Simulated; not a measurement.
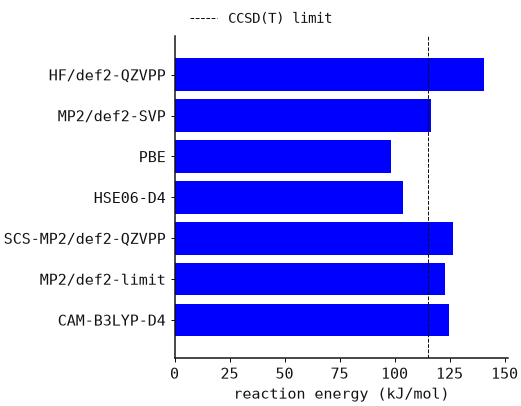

Electronic reaction energy of C₂H₇FOSi (C[SiH](O)CF) + BH₃ (B) → C₂H₈BFSi (B[SiH](C)CF) + H₂O (O) (SMILES in brackets) at several levels (functionals in def2-TZVPP unless a basis is named), isolated molecules at PBE0-D4 triple-zeta geometries, minima by their frequencies, no zero-point or thermal terms. The line is frozen-core CCSD(T) at the basis limit (MP2 extrapolated from triple and quadruple zeta, plus CCSD(T) less MP2 in a smaller set). No dispersion term is added to PBE. The distance of MP2/def2-SVP and SCS-MP2/def2-QZVPP to the limit includes basis error.

Question: What do zero-point energy and temperature add?

Answer: Zero-point change 2.4 kJ/mol; at 298.15 K and 1 bar the CCSD(T) limit plus thermal terms gives an enthalpy of reaction of 119.2 and a free energy of 115.1 kJ/mol (harmonic PBE0-D4 modes, ideal gas).

Question: Give the values.

Answer:
```
             level  kJ/mol  less CCSD(T) limit
     HF/def2-QZVPP   140.5                25.3
      MP2/def2-SVP   116.4                 1.2
               PBE    98.5               −16.7
          HSE06-D4   103.8               −11.4
SCS-MP2/def2-QZVPP   126.5                11.4
    MP2/def2-limit   122.9                 7.7
      CAM-B3LYP-D4   124.8                 9.6
     CCSD(T) limit   115.2                 0.0
```

Caveats: one conformer of each flexible molecule.
